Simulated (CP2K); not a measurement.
# 1,1,1-trifluoroethane: F 1s absorption

The F K edge of one free molecule of 1,1,1-trifluoroethane (C₂H₃F₃), computed by linear-response time-dependent DFT in CP2K (PBE with 45 % exact exchange, aug-cc-pVDZ basis) at a relaxed geometry; the core level is corrected by the GW2X method. Each line is drawn as a Gaussian of 0.4 eV full width. The dashed line marks the ionisation threshold.

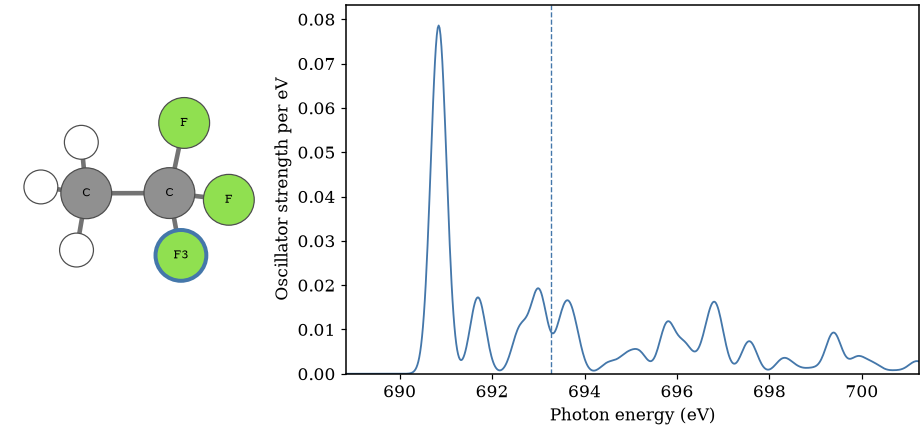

The first maximum lies at 690.8 eV, 2.4 eV below the threshold at 693.3 eV. F3 stands for three atoms with the same bonds; the curves are for one atom. Measured lines are widened by vibrations, which aren't included, and lines and thresholds may lie up to about 3 eV away. Lines above the threshold stand for a continuum and depend on the basis set.

The run (CP2K, core-level spectrum, PBEh(45%), all-electron, C2H3F3, 8 atoms, basis aug-cc-pVDZ) took 11 s on 2 threads of Arm Neoverse V2, shared host.
